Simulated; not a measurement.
# Single-point calculation of C4H7ClO (charge +1)

The run: single-point calculation of C4H7ClO (2-chloroethyl vinyl ether), charge +1, multiplicity 2. Method and program: B3LYP/6-31G*, UKS.

The geometry is that of the parent species in another charge or spin state. The geometry comes from this level: PBE0-D4/def2-TZVP.

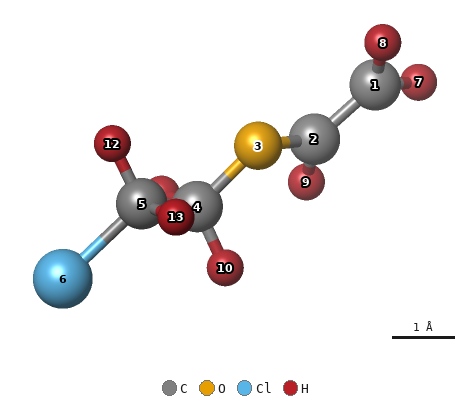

*The structure (ball-and-stick view, seen at a tilt; atoms are numbered from 1 in the order of the input).*

### Input file
```yaml
crystal:
  periodic: [false, false, false]
  atoms:
    - {symbol: C, position_ang: [-1.579210, -1.934490, 0.980600]}
    - {symbol: C, position_ang: [-0.767220, -1.300840, 0.147900]}
    - {symbol: O, position_ang: [-0.274530, -0.068420, 0.407560]}
    - {symbol: C, position_ang: [0.582520, 0.460400, -0.581860]}
    - {symbol: C, position_ang: [1.008730, 1.825260, -0.102060]}
    - {symbol: Cl, position_ang: [2.096150, 2.563520, -1.296230]}
    - {symbol: H, position_ang: [-1.944240, -2.918040, 0.722730]}
    - {symbol: H, position_ang: [-1.888450, -1.489980, 1.918020]}
    - {symbol: H, position_ang: [-0.450720, -1.739650, -0.796580]}
    - {symbol: H, position_ang: [0.061370, 0.544760, -1.542740]}
    - {symbol: H, position_ang: [1.460520, -0.181690, -0.719090]}
    - {symbol: H, position_ang: [1.545970, 1.756740, 0.842540]}
    - {symbol: H, position_ang: [0.149090, 2.482450, 0.019190]}
basis:
  gaussian:
    orbitals: 6-31G_st_-spherical.json
total_charge: 1
magnetization:
  spin_polarized: true
  initial_magnetization: 1
hamiltonian:
  xc: {name: B3LYP}
accuracy: high
output: {orbitals: {seedname: orbitals}}
```

Run as:
```bash
dft run run.yaml --threads 1 --pin off --max-ram 3480MiB --events-out events.jsonl --progress --plain --runs-dir runs
```

### Log
```
Functional definition: B3LYP
  name "B3LYP"
  parameter a0 = 0.2
  parameter ax = 0.72
  parameter ac = 0.81
  exchange = (1 - a0 - ax)*slater_x + ax*b88_x + a0*exact_x
  correlation = (1 - ac)*vwn_rpa_c + ac*lyp_c
2491 factors; integrals over basis functions are off by at most 5.0e-8 eV
mean field evaluation 1: about -18805.6714 eV, gradient 5.3e1 eV
mean field evaluation 2: about -18752.8246 eV, gradient 1.1e2 eV
mean field evaluation 4: about -18820.3929 eV, gradient 1.6e1 eV
mean field evaluation 8: about -18821.6246 eV, gradient 6.8e-1 eV
mean field evaluation 16: about -18821.9466 eV, gradient 3.2e-3 eV
mean field evaluation 32: about -18821.9466 eV, gradient 7.7e-8 eV
mean field -18821.94659727 eV, -691.6937794759 hartree, gradient 7.7e-8 eV, S^2 0.758640; 6 other end points of the search recorded, 0 dependent functions left out
reference -18821.94663849 eV, -691.6937809909 hartree; 28, 27 occupied and 74, 75 virtual orbitals, 2491 factors
Total energy: -18821.94663849 eV, -691.6937809909 hartree
```

### Key numbers

```json
{"quantity": "outcome", "value": "converged"}
{"quantity": "total energy", "value": "−691.693781 hartree"}
{"quantity": "basis functions", "value": "102"}
{"quantity": "⟨S²⟩", "value": "0.759"}
{"quantity": "SCF solution under orbital rotations", "value": "stable"}
{"quantity": "HOMO (either spin)", "value": "−12.02 eV"}
{"quantity": "LUMO (either spin)", "value": "−11.12 eV"}
{"quantity": "hardware", "value": "1 thread of Arm Neoverse V2, 24 GiB of memory available, shared host"}
{"quantity": "wall time", "value": "32 s"}
{"quantity": "peak memory", "value": "0.59 GiB"}
```
